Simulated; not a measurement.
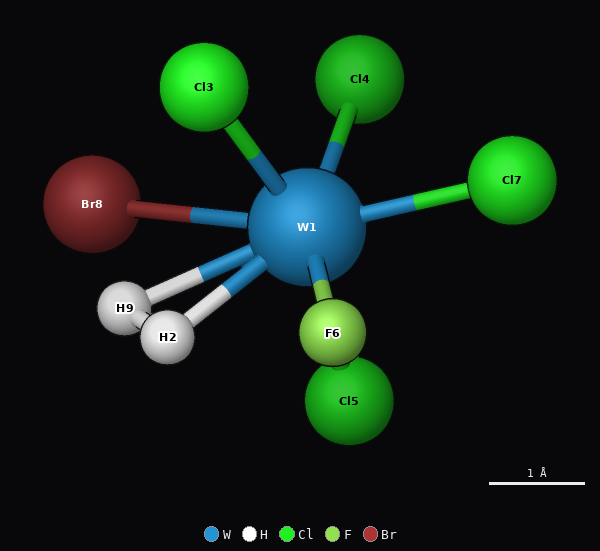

Figure 1. The starting structure (ball-and-stick view, seen at a tilt; atoms are numbered from 1 in the order of the input). Sticks mark near contacts.

## WH2BrCl4F: molecular dynamics (part 1 of 3)

WH2BrCl4F, computed with RKS PBE/def2-SVP.

It belongs to a series of runs on one base structure; here: dynamics from the highest image of the converged band. Figures and captions count atoms from 1; the log counts them from 0 in places.

**The input**
```yaml
crystal:
  periodic: [false, false, false]
  atoms:
    - { symbol: W, position_ang: [0.172643, 0.26811, -0.068203] }
    - { symbol: H, position_ang: [0.471753, -0.287713, 1.809272] }
    - { symbol: Cl, position_ang: [2.388437, -0.330377, -0.22116] }
    - { symbol: Cl, position_ang: [0.334149, 2.110465, -1.486676] }
    - { symbol: Cl, position_ang: [-1.875243, 0.843244, 0.807444] }
    - { symbol: F, position_ang: [-0.210012, -1.55165, 0.427998] }
    - { symbol: Cl, position_ang: [-0.564701, -0.683959, -2.055014] }
    - { symbol: Br, position_ang: [1.136546, 2.358103, 1.533284] }
    - { symbol: H, position_ang: [0.728928, 0.503979, 1.967057] }
basis:
  gaussian: { orbitals: def2-SVP }
hamiltonian:
  xc: pbe
md:
  timestep: 0.5
  n_steps: 200
  ensemble: nve
  temperature: 100.0
  initial_velocities: maxwell_boltzmann
  seed: 3732
```

Hardware: 4 threads of Arm Neoverse V1, 24 GiB of memory available, shared host.

Command:
```bash
dft run input.yaml --threads 4 --pin off --max-ram 5120MiB --backend cpu --events-out ev --progress --plain --runs-dir out
```

**Output**
```
Engine: dft, aarch64-unknown-linux-gnu
Functional definition: PBE
  parameter kappa = 0.804
  parameter beta = 0.06672455060314922
  exchange = pbe_x(kappa = kappa, mu = beta*pi^2/3)
  correlation = pbe_c(beta = beta)
1696 factors; their error is unknown
mean field evaluation 1: about -124652.7935 eV, gradient 5.2e1 eV
mean field evaluation 2: about -124377.5454 eV, gradient 3.2e2 eV
mean field evaluation 4: about -124654.4224 eV, gradient 4.5e1 eV
mean field evaluation 8: about -124658.6034 eV, gradient 1.9e0 eV
mean field evaluation 16: about -124658.4785 eV, gradient 3.1e-2 eV
mean field evaluation 32: about -124658.3602 eV, gradient 2.1e0 eV
mean field -124658.47847950 eV, -4581.1145875701 hartree, gradient 7.4e-5 eV, S^2 0.000000; 3 other end points of the search recorded, 0 dependent functions left out
the calculation of the forces begins
reference -124658.47854948 eV, -4581.1145901418 hartree; 64, 64 occupied and 96, 96 virtual orbitals, 1696 factors
md step     0: t =     0.00 fs  T =   100.0 K  F+E_penalty+E_count = -124658.47847950 eV  E_kin = 0.090482 eV  conserved = -124658.38799750 eV  (90 SCF iters)
these checks for a lower state are left out or cut short: starts, cluster_reference, orbital_swaps, neighbouring_geometries, increment
1696 factors; their error is unknown
mean field -124658.47672604 eV, -4581.1145231318 hartree, gradient 2.3e-5 eV, S^2 0.000000; 0 other end points of the search recorded, 0 dependent functions left out
the calculation of the forces begins
reference -124658.47679602 eV, -4581.1145257033 hartree; 64, 64 occupied and 96, 96 virtual orbitals, 1696 factors
md step     1: t =     0.50 fs  T =    98.1 K  F+E_penalty+E_count = -124658.47672604 eV  E_kin = 0.088749 eV  conserved = -124658.38797703 eV  (36 SCF iters)
[... from here on the SCF iterations and repeated set-up lines of each step are left out, up to the last step ...]
md step     2: t =     1.00 fs  T =    93.0 K  F+E_penalty+E_count = -124658.47205348 eV  E_kin = 0.084168 eV  conserved = -124658.38788582 eV  (36 SCF iters)
md step     3: t =     1.50 fs  T =    86.4 K  F+E_penalty+E_count = -124658.46594111 eV  E_kin = 0.078190 eV  conserved = -124658.38775094 eV  (37 SCF iters)
md step     4: t =     2.00 fs  T =    80.5 K  F+E_penalty+E_count = -124658.46050725 eV  E_kin = 0.072878 eV  conserved = -124658.38762926 eV  (37 SCF iters)
md step     5: t =     2.50 fs  T =    77.4 K  F+E_penalty+E_count = -124658.45763722 eV  E_kin = 0.070058 eV  conserved = -124658.38757960 eV  (37 SCF iters)
md step     6: t =     3.00 fs  T =    77.9 K  F+E_penalty+E_count = -124658.45810028 eV  E_kin = 0.070475 eV  conserved = -124658.38762519 eV  (37 SCF iters)
md step     7: t =     3.50 fs  T =    81.2 K  F+E_penalty+E_count = -124658.46120058 eV  E_kin = 0.073462 eV  conserved = -124658.38773813 eV  (36 SCF iters)
md step     8: t =     4.00 fs  T =    85.5 K  F+E_penalty+E_count = -124658.46518515 eV  E_kin = 0.077325 eV  conserved = -124658.38786024 eV  (37 SCF iters)
md step     9: t =     4.50 fs  T =    88.6 K  F+E_penalty+E_count = -124658.46811169 eV  E_kin = 0.080171 eV  conserved = -124658.38794021 eV  (36 SCF iters)
md step    10: t =     5.00 fs  T =    89.2 K  F+E_penalty+E_count = -124658.46863639 eV  E_kin = 0.080679 eV  conserved = -124658.38795775 eV  (36 SCF iters)
md step    11: t =     5.50 fs  T =    86.7 K  F+E_penalty+E_count = -124658.46636427 eV  E_kin = 0.078444 eV  conserved = -124658.38792058 eV  (36 SCF iters)
md step    12: t =     6.00 fs  T =    81.7 K  F+E_penalty+E_count = -124658.46176203 eV  E_kin = 0.073910 eV  conserved = -124658.38785183 eV  (37 SCF iters)
md step    13: t =     6.50 fs  T =    75.2 K  F+E_penalty+E_count = -124658.45582669 eV  E_kin = 0.068052 eV  conserved = -124658.38777478 eV  (36 SCF iters)
md step    14: t =     7.00 fs  T =    68.5 K  F+E_penalty+E_count = -124658.44972215 eV  E_kin = 0.062015 eV  conserved = -124658.38770710 eV  (36 SCF iters)
md step    15: t =     7.50 fs  T =    62.8 K  F+E_penalty+E_count = -124658.44449501 eV  E_kin = 0.056836 eV  conserved = -124658.38765940 eV  (37 SCF iters)
md step    16: t =     8.00 fs  T =    58.9 K  F+E_penalty+E_count = -124658.44089798 eV  E_kin = 0.053262 eV  conserved = -124658.38763583 eV  (36 SCF iters)
md step    17: t =     8.50 fs  T =    57.1 K  F+E_penalty+E_count = -124658.43930658 eV  E_kin = 0.051669 eV  conserved = -124658.38763746 eV  (37 SCF iters)
md step    18: t =     9.00 fs  T =    57.5 K  F+E_penalty+E_count = -124658.43969651 eV  E_kin = 0.052034 eV  conserved = -124658.38766281 eV  (38 SCF iters)
md step    19: t =     9.50 fs  T =    59.6 K  F+E_penalty+E_count = -124658.44166536 eV  E_kin = 0.053957 eV  conserved = -124658.38770842 eV  (37 SCF iters)
md step    20: t =    10.00 fs  T =    62.7 K  F+E_penalty+E_count = -124658.44449192 eV  E_kin = 0.056724 eV  conserved = -124658.38776822 eV  (37 SCF iters)
md step    21: t =    10.50 fs  T =    65.7 K  F+E_penalty+E_count = -124658.44724014 eV  E_kin = 0.059408 eV  conserved = -124658.38783256 eV  (37 SCF iters)
md step    22: t =    11.00 fs  T =    67.5 K  F+E_penalty+E_count = -124658.44892083 eV  E_kin = 0.061033 eV  conserved = -124658.38788763 eV  (37 SCF iters)
md step    23: t =    11.50 fs  T =    67.2 K  F+E_penalty+E_count = -124658.44871526 eV  E_kin = 0.060799 eV  conserved = -124658.38791659 eV  (37 SCF iters)
md step    24: t =    12.00 fs  T =    64.5 K  F+E_penalty+E_count = -124658.44623667 eV  E_kin = 0.058333 eV  conserved = -124658.38790411 eV  (37 SCF iters)
md step    25: t =    12.50 fs  T =    59.6 K  F+E_penalty+E_count = -124658.44175520 eV  E_kin = 0.053911 eV  conserved = -124658.38784468 eV  (37 SCF iters)
md step    26: t =    13.00 fs  T =    53.6 K  F+E_penalty+E_count = -124658.43626206 eV  E_kin = 0.048511 eV  conserved = -124658.38775088 eV  (36 SCF iters)
md step    27: t =    13.50 fs  T =    48.2 K  F+E_penalty+E_count = -124658.43125431 eV  E_kin = 0.043599 eV  conserved = -124658.38765526 eV  (37 SCF iters)
md step    28: t =    14.00 fs  T =    44.9 K  F+E_penalty+E_count = -124658.42822911 eV  E_kin = 0.040631 eV  conserved = -124658.38759809 eV  (37 SCF iters)
md step    29: t =    14.50 fs  T =    44.7 K  F+E_penalty+E_count = -124658.42807250 eV  E_kin = 0.040466 eV  conserved = -124658.38760607 eV  (36 SCF iters)
md step    30: t =    15.00 fs  T =    47.5 K  F+E_penalty+E_count = -124658.43066079 eV  E_kin = 0.042985 eV  conserved = -124658.38767551 eV  (37 SCF iters)
md step    31: t =    15.50 fs  T =    52.1 K  F+E_penalty+E_count = -124658.43491547 eV  E_kin = 0.047141 eV  conserved = -124658.38777474 eV  (37 SCF iters)
md step    32: t =    16.00 fs  T =    56.8 K  F+E_penalty+E_count = -124658.43927819 eV  E_kin = 0.051415 eV  conserved = -124658.38786327 eV  (36 SCF iters)
md step    33: t =    16.50 fs  T =    60.1 K  F+E_penalty+E_count = -124658.44232724 eV  E_kin = 0.054414 eV  conserved = -124658.38791297 eV  (36 SCF iters)
md step    34: t =    17.00 fs  T =    61.1 K  F+E_penalty+E_count = -124658.44322690 eV  E_kin = 0.055312 eV  conserved = -124658.38791474 eV  (36 SCF iters)
md step    35: t =    17.50 fs  T =    59.7 K  F+E_penalty+E_count = -124658.44187644 eV  E_kin = 0.053999 eV  conserved = -124658.38787783 eV  (37 SCF iters)
md step    36: t =    18.00 fs  T =    56.3 K  F+E_penalty+E_count = -124658.43879243 eV  E_kin = 0.050974 eV  conserved = -124658.38781883 eV  (36 SCF iters)
md step    37: t =    18.50 fs  T =    52.1 K  F+E_penalty+E_count = -124658.43486177 eV  E_kin = 0.047107 eV  conserved = -124658.38775460 eV  (36 SCF iters)
md step    38: t =    19.00 fs  T =    47.9 K  F+E_penalty+E_count = -124658.43107917 eV  E_kin = 0.043381 eV  conserved = -124658.38769806 eV  (36 SCF iters)
md step    39: t =    19.50 fs  T =    45.0 K  F+E_penalty+E_count = -124658.42833475 eV  E_kin = 0.040677 eV  conserved = -124658.38765777 eV  (36 SCF iters)
md step    40: t =    20.00 fs  T =    43.8 K  F+E_penalty+E_count = -124658.42726764 eV  E_kin = 0.039629 eV  conserved = -124658.38763888 eV  (37 SCF iters)
md step    41: t =    20.50 fs  T =    44.8 K  F+E_penalty+E_count = -124658.42817757 eV  E_kin = 0.040534 eV  conserved = -124658.38764396 eV  (37 SCF iters)
md step    42: t =    21.00 fs  T =    47.9 K  F+E_penalty+E_count = -124658.43098202 eV  E_kin = 0.043309 eV  conserved = -124658.38767336 eV  (37 SCF iters)
md step    43: t =    21.50 fs  T =    52.5 K  F+E_penalty+E_count = -124658.43521296 eV  E_kin = 0.047488 eV  conserved = -124658.38772487 eV  (37 SCF iters)
md step    44: t =    22.00 fs  T =    57.8 K  F+E_penalty+E_count = -124658.44005904 eV  E_kin = 0.052267 eV  conserved = -124658.38779234 eV  (37 SCF iters)
md step    45: t =    22.50 fs  T =    62.6 K  F+E_penalty+E_count = -124658.44447227 eV  E_kin = 0.056608 eV  conserved = -124658.38786466 eV  (36 SCF iters)
md step    46: t =    23.00 fs  T =    65.7 K  F+E_penalty+E_count = -124658.44735936 eV  E_kin = 0.059436 eV  conserved = -124658.38792377 eV  (37 SCF iters)
md step    47: t =    23.50 fs  T =    66.2 K  F+E_penalty+E_count = -124658.44786807 eV  E_kin = 0.059920 eV  conserved = -124658.38794762 eV  (87 SCF iters)
md step    48: t =    24.00 fs  T =    63.9 K  F+E_penalty+E_count = -124658.44572355 eV  E_kin = 0.057806 eV  conserved = -124658.38791760 eV  (36 SCF iters)
md step    49: t =    24.50 fs  T =    59.3 K  F+E_penalty+E_count = -124658.44149338 eV  E_kin = 0.053662 eV  conserved = -124658.38783145 eV  (36 SCF iters)
md step    50: t =    25.00 fs  T =    54.0 K  F+E_penalty+E_count = -124658.43659076 eV  E_kin = 0.048877 eV  conserved = -124658.38771425 eV  (36 SCF iters)
md step    51: t =    25.50 fs  T =    50.0 K  F+E_penalty+E_count = -124658.43286597 eV  E_kin = 0.045251 eV  conserved = -124658.38761533 eV  (36 SCF iters)
md step    52: t =    26.00 fs  T =    48.9 K  F+E_penalty+E_count = -124658.43185121 eV  E_kin = 0.044267 eV  conserved = -124658.38758437 eV  (37 SCF iters)
md step    53: t =    26.50 fs  T =    51.3 K  F+E_penalty+E_count = -124658.43401982 eV  E_kin = 0.046381 eV  conserved = -124658.38763931 eV  (36 SCF iters)
md step    54: t =    27.00 fs  T =    56.1 K  F+E_penalty+E_count = -124658.43852299 eV  E_kin = 0.050770 eV  conserved = -124658.38775325 eV  (37 SCF iters)
md step    55: t =    27.50 fs  T =    61.6 K  F+E_penalty+E_count = -124658.44359344 eV  E_kin = 0.055721 eV  conserved = -124658.38787208 eV  (37 SCF iters)
md step    56: t =    28.00 fs  T =    65.7 K  F+E_penalty+E_count = -124658.44735979 eV  E_kin = 0.059412 eV  conserved = -124658.38794818 eV  (37 SCF iters)
md step    57: t =    28.50 fs  T =    67.0 K  F+E_penalty+E_count = -124658.44858773 eV  E_kin = 0.060628 eV  conserved = -124658.38795972 eV  (37 SCF iters)
md step    58: t =    29.00 fs  T =    65.3 K  F+E_penalty+E_count = -124658.44702625 eV  E_kin = 0.059112 eV  conserved = -124658.38791438 eV  (36 SCF iters)
md step    59: t =    29.50 fs  T =    61.3 K  F+E_penalty+E_count = -124658.44332258 eV  E_kin = 0.055488 eV  conserved = -124658.38783492 eV  (36 SCF iters)
md step    60: t =    30.00 fs  T =    56.3 K  F+E_penalty+E_count = -124658.43868538 eV  E_kin = 0.050939 eV  conserved = -124658.38774671 eV  (36 SCF iters)
md step    61: t =    30.50 fs  T =    51.7 K  F+E_penalty+E_count = -124658.43448638 eV  E_kin = 0.046815 eV  conserved = -124658.38767100 eV  (36 SCF iters)
md step    62: t =    31.00 fs  T =    49.0 K  F+E_penalty+E_count = -124658.43191616 eV  E_kin = 0.044294 eV  conserved = -124658.38762217 eV  (36 SCF iters)
md step    63: t =    31.50 fs  T =    48.8 K  F+E_penalty+E_count = -124658.43173749 eV  E_kin = 0.044127 eV  conserved = -124658.38761090 eV  (36 SCF iters)
md step    64: t =    32.00 fs  T =    51.4 K  F+E_penalty+E_count = -124658.43412432 eV  E_kin = 0.046483 eV  conserved = -124658.38764127 eV  (36 SCF iters)
md step    65: t =    32.50 fs  T =    56.2 K  F+E_penalty+E_count = -124658.43859336 eV  E_kin = 0.050881 eV  conserved = -124658.38771215 eV  (37 SCF iters)
md step    66: t =    33.00 fs  T =    62.1 K  F+E_penalty+E_count = -124658.44403478 eV  E_kin = 0.056221 eV  conserved = -124658.38781389 eV  (37 SCF iters)
md step    67: t =    33.50 fs  T =    67.4 K  F+E_penalty+E_count = -124658.44888818 eV  E_kin = 0.060964 eV  conserved = -124658.38792415 eV  (36 SCF iters)
md step    68: t =    34.00 fs  T =    70.2 K  F+E_penalty+E_count = -124658.45151522 eV  E_kin = 0.063509 eV  conserved = -124658.38800643 eV  (36 SCF iters)
md step    69: t =    34.50 fs  T =    69.4 K  F+E_penalty+E_count = -124658.45077233 eV  E_kin = 0.062754 eV  conserved = -124658.38801840 eV  (36 SCF iters)
md step    70: t =    35.00 fs  T =    64.9 K  F+E_penalty+E_count = -124658.44664320 eV  E_kin = 0.058710 eV  conserved = -124658.38793351 eV  (36 SCF iters)
md step    71: t =    35.50 fs  T =    58.4 K  F+E_penalty+E_count = -124658.44059167 eV  E_kin = 0.052821 eV  conserved = -124658.38777090 eV  (36 SCF iters)
md step    72: t =    36.00 fs  T =    52.6 K  F+E_penalty+E_count = -124658.43521059 eV  E_kin = 0.047604 eV  conserved = -124658.38760626 eV  (36 SCF iters)
md step    73: t =    36.50 fs  T =    50.3 K  F+E_penalty+E_count = -124658.43304747 eV  E_kin = 0.045511 eV  conserved = -124658.38753659 eV  (36 SCF iters)
md step    74: t =    37.00 fs  T =    52.6 K  F+E_penalty+E_count = -124658.43516215 eV  E_kin = 0.047552 eV  conserved = -124658.38760997 eV  (37 SCF iters)
md step    75: t =    37.50 fs  T =    58.2 K  F+E_penalty+E_count = -124658.44042812 eV  E_kin = 0.052643 eV  conserved = -124658.38778475 eV  (36 SCF iters)
md step    76: t =    38.00 fs  T =    64.3 K  F+E_penalty+E_count = -124658.44615228 eV  E_kin = 0.058190 eV  conserved = -124658.38796208 eV  (37 SCF iters)
md step    77: t =    38.50 fs  T =    68.0 K  F+E_penalty+E_count = -124658.44955138 eV  E_kin = 0.061494 eV  conserved = -124658.38805697 eV  (37 SCF iters)
md step    78: t =    39.00 fs  T =    67.4 K  F+E_penalty+E_count = -124658.44905654 eV  E_kin = 0.061014 eV  conserved = -124658.38804297 eV  (37 SCF iters)
md step    79: t =    39.50 fs  T =    62.8 K  F+E_penalty+E_count = -124658.44477426 eV  E_kin = 0.056829 eV  conserved = -124658.38794510 eV  (37 SCF iters)
md step    80: t =    40.00 fs  T =    55.6 K  F+E_penalty+E_count = -124658.43814791 eV  E_kin = 0.050337 eV  conserved = -124658.38781087 eV  (37 SCF iters)
md step    81: t =    40.50 fs  T =    48.1 K  F+E_penalty+E_count = -124658.43123864 eV  E_kin = 0.043553 eV  conserved = -124658.38768539 eV  (37 SCF iters)
md step    82: t =    41.00 fs  T =    42.4 K  F+E_penalty+E_count = -124658.42600942 eV  E_kin = 0.038409 eV  conserved = -124658.38760056 eV  (38 SCF iters)
md step    83: t =    41.50 fs  T =    40.0 K  F+E_penalty+E_count = -124658.42379690 eV  E_kin = 0.036222 eV  conserved = -124658.38757530 eV  (38 SCF iters)
md step    84: t =    42.00 fs  T =    41.3 K  F+E_penalty+E_count = -124658.42499854 eV  E_kin = 0.037382 eV  conserved = -124658.38761632 eV  (37 SCF iters)
md step    85: t =    42.50 fs  T =    45.6 K  F+E_penalty+E_count = -124658.42896175 eV  E_kin = 0.041244 eV  conserved = -124658.38771809 eV  (36 SCF iters)
md step    86: t =    43.00 fs  T =    51.1 K  F+E_penalty+E_count = -124658.43408311 eV  E_kin = 0.046222 eV  conserved = -124658.38786100 eV  (36 SCF iters)
md step    87: t =    43.50 fs  T =    55.4 K  F+E_penalty+E_count = -124658.43816482 eV  E_kin = 0.050161 eV  conserved = -124658.38800357 eV  (36 SCF iters)
md step    88: t =    44.00 fs  T =    56.4 K  F+E_penalty+E_count = -124658.43909160 eV  E_kin = 0.051006 eV  conserved = -124658.38808527 eV  (36 SCF iters)
```

Run time: the PBE/def2-SVP dynamics run behind this (9 atoms in its input) took 12 min of wall time on 4 threads of Arm Neoverse V1. The machine was shared with other jobs. The program was a development build.
